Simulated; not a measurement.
Ru: single-point calculation

- system: Ru (2 atoms in the cell)
- method: DFT, LDA, plane waves, PAW

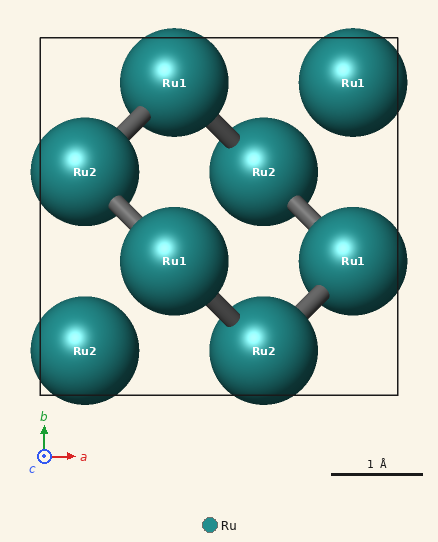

*The structure as given in the input (ball-and-stick view of the cell 4 times as large as that of the calculation, set on its symmetry axes, along the c axis; atoms are numbered from 1 in the order of the input). An atom can appear more than once, as a periodic image.*

The input:
```yaml
crystal:
  lattice:
    - [0.0, 1.9732738973, 1.9732738973]
    - [1.9732738973, 0.0, 1.9732738973]
    - [1.9732738973, 1.9732738973, 0.0]
  atoms:
    - { symbol: Ru, position: [-0.125, -0.125, -0.125] }
    - { symbol: Ru, position: [0.125, 0.125, 0.125] }
kpoints:
  mp_grid: { grid: [13, 13, 13] }
scf:
  occupations: { method: fermi_dirac, width: 0.1 }
  max_iter: 75
hamiltonian:
  xc: lda
  pseudopotentials: { kind: paw }
output:
  force: true
  stress: true
  eigenvalues: true
basis:
  ecutwfc: 300
```

Command:
```bash
dft run input.yaml --threads 1 --pin off --max-ram 2048MiB --backend cpu --events-out ev --progress --plain --runs-dir out
```

Log:
```
Error: YAML parse error: error: line 18 column 3: unknown field `force`, expected one of write_density, write_potential, write_potential_components, volumetric_format, write_bands, fatbands, populations, hubbard, elf, band_densities, bader, dos, optics, efg, charged_corrections, wannier, polarization, topological_invariants, transmission, current_voltage, crpa, pair_interaction, rpa_energy, embedding, core_levels, xc_energy_on_converged_density, boltztrap, local_orbitals, orbitals, eigenstates, states_by_energy, atomic_orbital_hamiltonian, active_space, given_orbital_levels, support_matrices, forces, stress, cutoff_correction, eigenvalues, band_residual_tolerance, publish_guard_bands
  --> <input>:18:3
   |
16 |   pseudopotentials: { kind: paw }
17 | output:
18 |   force: true
   |   ^ unknown field `force`, expected one of write_density, write_potential, write_potential_components, volumetric_format, write_bands, fatbands, populations, hubbard, elf, band_densities, bader, dos, optics, efg, charged_corrections, wannier, polarization, topological_invariants, transmission, current_voltage, crpa, pair_interaction, rpa_energy, embedding, core_levels, xc_energy_on_converged_density, boltztrap, local_orbitals, orbitals, eigenstates, states_by_energy, atomic_orbital_hamiltonian, active_space, given_orbital_levels, support_matrices, forces, stress, cutoff_correction, eigenvalues, band_residual_tolerance, publish_guard_bands
19 |   stress: true
20 |   eigenvalues: true
   |
```

Outcome:

```json
{"quantity": "outcome", "value": "refused by the program"}
{"quantity": "space group (tolerance 0.01 Å)", "value": "Fd-3m (227)"}
{"quantity": "hardware", "value": "1 thread of Arm Neoverse V1, 112 GiB of memory available, shared host"}
```

A setting was made wrong on purpose: a misspelt key (`output.forces`). The program refused the input: “YAML parse error: error: line 18 column 3: unknown field `force`, expected one of write_density, write_potential, write_potential_components, volumetric_format, write_bands, fatbands, populations, hubbard, elf, band_densities, bader, dos, optics, efg, charged_corrections, wannier, polarization, topological_invariants, …”

Timing: the run behind this (2 atoms in its input) lasted 0.02 s of wall time on one thread of Arm Neoverse V1. The machine was shared with other jobs. The program was a development build.
